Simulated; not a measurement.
**CH8AsGaO: density, localisation and related maps**

Input file:

```
crystal:
  periodic: [false, false, false]
  atoms:
    - {symbol: Ga, position_ang: [-1.197753, 0.092891, 1.024263]}
    - {symbol: O, position_ang: [0.624731, 0.544211, 0.639072]}
    - {symbol: C, position_ang: [0.900071, 1.486429, -0.372364]}
    - {symbol: H, position_ang: [-1.349529, -0.456045, 2.470713]}
    - {symbol: H, position_ang: [-2.185890, 0.853875, 0.087460]}
    - {symbol: H, position_ang: [0.392796, -0.719003, 0.086232]}
    - {symbol: As, position_ang: [-0.587119, -2.115422, -0.360529]}
    - {symbol: H, position_ang: [0.478546, 2.465605, -0.123061]}
    - {symbol: H, position_ang: [1.982259, 1.592981, -0.479837]}
    - {symbol: H, position_ang: [0.485127, 1.177645, -1.342157]}
    - {symbol: H, position_ang: [0.542191, -2.979883, 0.145903]}
    - {symbol: H, position_ang: [-0.085331, -1.943184, -1.775693]}
basis:
  gaussian: {orbitals: def2-TZVPP}
hamiltonian: {xc: pbe0, dispersion: d4}
output: {orbitals: {seedname: orbitals}}
```

Launched as:

```sh
dft run in.yaml --threads 8 --pin off --events-out ev --progress --plain --max-ram 19148MiB
```

A transition-state structure; geometry: PBE0-D4/def2-TZVP.

Level of theory: RKS PBE0-D4/def2-TZVPP.

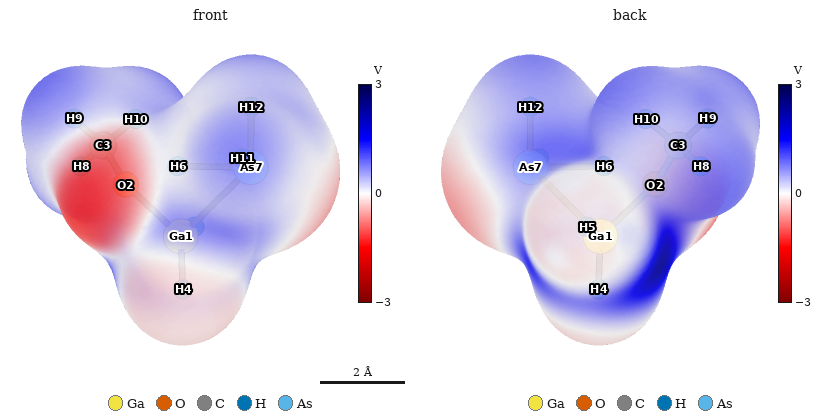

Figure 1. The electrostatic potential painted on the density surface at 0.002 e/bohr³, seen from the front and from behind; red is negative and blue positive.

### Describe the electrostatic potential map.

The most negative region (about −1.2 V) lies over O2, the most positive (about +2.2 V) over Ga1. O2 is a likely acceptor of a hydrogen bond.

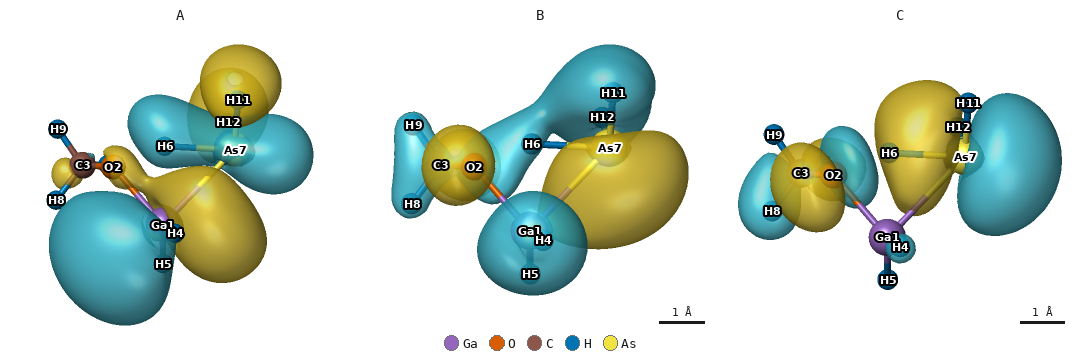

Figure 2. Three frontier orbitals at ±0.06 Å⁻³ᐟ² (yellow and cyan are the two phases), in no order.

### Order the three orbitals by energy and name them.

B is the HOMO−1 (−8.39 eV). By Hirshfeld shares it lies mainly on As7 (about 45 %), O2 (about 10 %), Ga1 (about 10 %), H4 (about 10 %) and H12 (about 10 %). C is the HOMO (−6.71 eV). By Hirshfeld shares it lies mainly on As7 (about 50 %), O2 (about 25 %) and H6 (about 10 %). A is the LUMO (−0.90 eV). It lies mainly on Ga1 (about 45 %), As7 (about 20 %), H11 (about 5 %) and H12 (about 5 %).

### What is the HOMO–LUMO gap?

5.81 eV between the orbital energies.

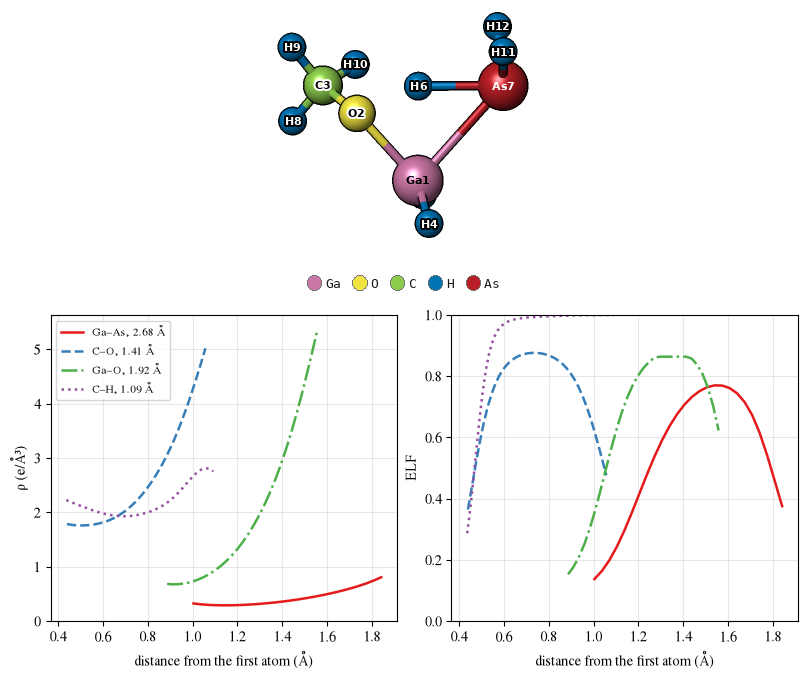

Figure 3. Total electron density and ELF along straight lines between neighbouring atoms. The curves leave out the atomic cores. The structure is drawn too.

### What can be read from the curves?

Ga–As (2.68 Å): the density is about 0.33 e/Å³ at the midpoint, with its minimum of 0.29 e/Å³ about 1.1 Å from Ga; the ELF peaks at about 0.75 in the valence shell of As, 1.1 Å from its nucleus, and is about 0.65 at the midpoint.
C–O (1.41 Å): the density is about 2 e/Å³ at the midpoint, with its minimum of 1.8 e/Å³ about 0.5 Å from C; the ELF peaks at about 0.90 between the atoms; a polar covalent bond.
Ga–O (1.92 Å): ρ is about 0.69 e/Å³ halfway; the ELF peaks at about 0.85 in the valence shell of O, 0.6 Å from its nucleus, and is about 0.25 at the midpoint.
C–H (1.09 Å): ρ at the midpoint is about 2.1 e/Å³; the ELF climbs to about 1 towards the hydrogen, as it does in any bond to H (an ordinary covalent bond to hydrogen).

Time and hardware: a run of the PBE0-D4/def2-TZVPP calculation behind this (12 atoms in its input) needed 3 s on 8 threads of Arm Neoverse V2. The host was shared with other jobs. The program was a development build.
